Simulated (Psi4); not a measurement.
## PN: energy and gradient calculation

The run: energy and gradient calculation of PN (phosphorous nitride), multiplicity 3. Method and program: HF/STO-3G, UHF (Psi4 1.11).

The run did not end well. The geometry is that of the parent species in another charge or spin state.

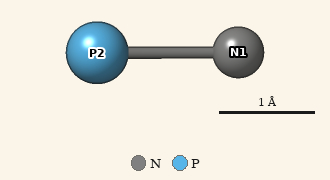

Figure 1. The input geometry (ball-and-stick view, seen on its broad side; atoms are numbered from 1 in the order of the input).

**The input (run.py)**
```python
import psi4

psi4.set_memory(1600000000)
psi4.set_num_threads(1)
psi4.set_output_file('np.out', False)

m = psi4.geometry("""
0 3
N      0.000000     0.000000     0.000000
P      0.000000     0.000000     1.490866
units angstrom
symmetry c1
no_reorient
no_com
""")

psi4.set_options({
    'basis': 'STO-3G',
    'reference': 'uhf',
    'puream': True,
    'e_convergence': 1e-09,
    'd_convergence': 1e-06,
    'scf_type': 'pk',
    'maxiter': 150,
    'level_shift': 0.3,
    'level_shift_cutoff': 1e-09,
})

e, wfn = psi4.gradient('scf', molecule=m, return_wfn=True)
psi4.oeprop(wfn, 'QUADRUPOLE', 'MULLIKEN_CHARGES', 'WIBERG_LOWDIN_INDICES')
print('gradient / Eh bohr^-1')
print(e.np.round(6))
print(f'energy = {wfn.energy():.10f} Eh')
```

Launch command:
```bash
python run.py
```

**Output**
```
Psi4 1.11 release

gradient() will perform analytic gradient computation.

   => Loading Basis Set <=

    Name: STO-3G
    Role: ORBITAL
    Keyword: BASIS

         ---------------------------------------------------------
                                   SCF
                              UHF Reference
                        1 Threads,   1525 MiB Core
         ---------------------------------------------------------

  ==> Geometry <==

    Molecular point group: c1
    Full point group: C_inf_v

    Geometry (in Angstrom), charge = 0, multiplicity = 3:

       Center              X                  Y                   Z               Mass
    ------------   -----------------  -----------------  -----------------  -----------------
         N            0.000000000000     0.000000000000     0.000000000000    14.003074004430
         P            0.000000000000     0.000000000000     1.490866000000    30.973761998420

  Running in c1 symmetry.

  Rotational constants: A = ************  B =      0.24486  C =      0.24486 [cm^-1]
  Rotational constants: A = ************  B =   7340.84445  C =   7340.84445 [MHz]
  Nuclear repulsion =   37.269350243650337

  Charge       = 0
  Multiplicity = 3
  Electrons    = 22
  Nalpha       = 12
  Nbeta        = 10

  ==> Algorithm <==

  SCF Algorithm Type is PK.
  DIIS enabled.
  MOM disabled.
  Fractional occupation disabled.
  Guess Type is SAD.
  Energy threshold   = 1.00e-09
  Density threshold  = 1.00e-06
  Integral threshold = 1.00e-12

  ==> Primary Basis <==

  Basis Set: STO-3G
    Blend: STO-3G
    Number of shells: 8
    Number of basis functions: 14
    Number of Cartesian functions: 14
    Spherical Harmonics?: true
    Max angular momentum: 1

  ==> Integral Setup <==

  Using in-core PK algorithm.
   Calculation information:
      Number of atoms:                   2
      Number of AO shells:               8
      Number of primitives:             24
      Number of atomic orbitals:        14
      Number of basis functions:        14

      Integral cutoff                 1.00e-12
      Number of threads:                 1

  Performing in-core PK
  Using 11130 doubles for integral storage.
  We computed 630 shell quartets total.
  Whereas there are 666 unique shell quartets.

  ==> DiskJK: Disk-Based J/K Matrices <==

    J tasked:                  Yes
    K tasked:                  Yes
    wK tasked:                  No
    Memory [MiB]:             1144
    Schwarz Cutoff:          1E-12

  Minimum eigenvalue in the overlap matrix is 2.5784538454E-01.
  Reciprocal condition number of the overlap matrix is 1.4073339533E-01.
    Using symmetric orthogonalization.

  ==> Pre-Iterations <==

  SCF Guess: Superposition of Atomic Densities via on-the-fly atomic UHF (no occupation information).

   -------------------------
    Irrep   Nso     Nmo
   -------------------------
     A         14      14
   -------------------------
    Total      14      14
   -------------------------

  ==> Iterations <==

                        Total Energy        Delta E     RMS |[F,P]|

   @UHF iter SAD:  -389.35016006096362   -3.89350e+02   0.00000e+00
   @UHF iter   1:  -390.29319437537248   -9.43034e-01   2.86730e-02 DIIS/ADIIS/SHIFT
   @UHF iter   2:  -390.40965534400488   -1.16461e-01   1.56716e-02 DIIS/ADIIS/SHIFT
   @UHF iter   3:  -390.44092571668153   -3.12704e-02   5.98778e-03 DIIS/ADIIS/SHIFT
   @UHF iter   4:  -390.45158360374103   -1.06579e-02   3.00612e-03 DIIS/ADIIS/SHIFT
   @UHF iter   5:  -390.45773208169794   -6.14848e-03   2.19116e-03 DIIS/ADIIS/SHIFT
   @UHF iter   6:  -390.46280278576222   -5.07070e-03   1.67498e-03 DIIS/ADIIS/SHIFT
   @UHF iter   7:  -390.46528284128283   -2.48006e-03   1.55833e-03 DIIS/ADIIS/SHIFT
   @UHF iter   8:  -390.46731881329106   -2.03597e-03   1.58037e-03 DIIS/ADIIS/SHIFT
   @UHF iter   9:  -390.46160773675894    5.71108e-03   1.87476e-03 DIIS/ADIIS/SHIFT
[... 131 lines of further cycles ...]
   @UHF iter 141:  -390.45715125350114   -6.29415e-06   2.73166e-05 DIIS/SHIFT
   @UHF iter 142:  -390.45716066090239   -9.40740e-06   3.52697e-05 DIIS/SHIFT
   @UHF iter 143:  -390.45716600175302   -5.34085e-06   3.71345e-05 DIIS/SHIFT
   @UHF iter 144:  -390.45716636926011   -3.67507e-07   3.73047e-05 DIIS/SHIFT
   @UHF iter 145:  -390.45714693860543    1.94307e-05   4.55846e-05 DIIS/SHIFT
   @UHF iter 146:  -390.45715065575484   -3.71715e-06   2.53945e-05 DIIS/SHIFT
   @UHF iter 147:  -390.45714914514889    1.51061e-06   2.52589e-05 DIIS/SHIFT
   @UHF iter 148:  -390.45714757681810    1.56833e-06   2.49080e-05 DIIS/SHIFT
   @UHF iter 149:  -390.45713875416135    8.82266e-06   3.46134e-05 DIIS/SHIFT
   @UHF iter 150:  -390.45714597396017   -7.21980e-06   2.50951e-05 DIIS/SHIFT

PsiException: Could not converge SCF iterations in 150 iterations.

  Failed to converge.
```

**Standard output**
```
psi4.driver.p4util.exceptions.SCFConvergenceError: Could not converge SCF iterations in 150 iterations.
```

**What the run reported**

| quantity | value |
| --- | --- |
| outcome | not converged |
| hardware | 1 thread of Intel Xeon (Granite Rapids), 32 GiB of memory available, shared host |
| wall time | 1.6 s |
| peak memory | 0.18 GiB |

**What went wrong**

The run did not converge: “psi4.driver.p4util.exceptions.SCFConvergenceError: Could not converge SCF iterations in 150 iterations.” Its last values are not results. Further notes kept with the run: occupations held by overlap or a lasting level shift; may not be the lowest state.
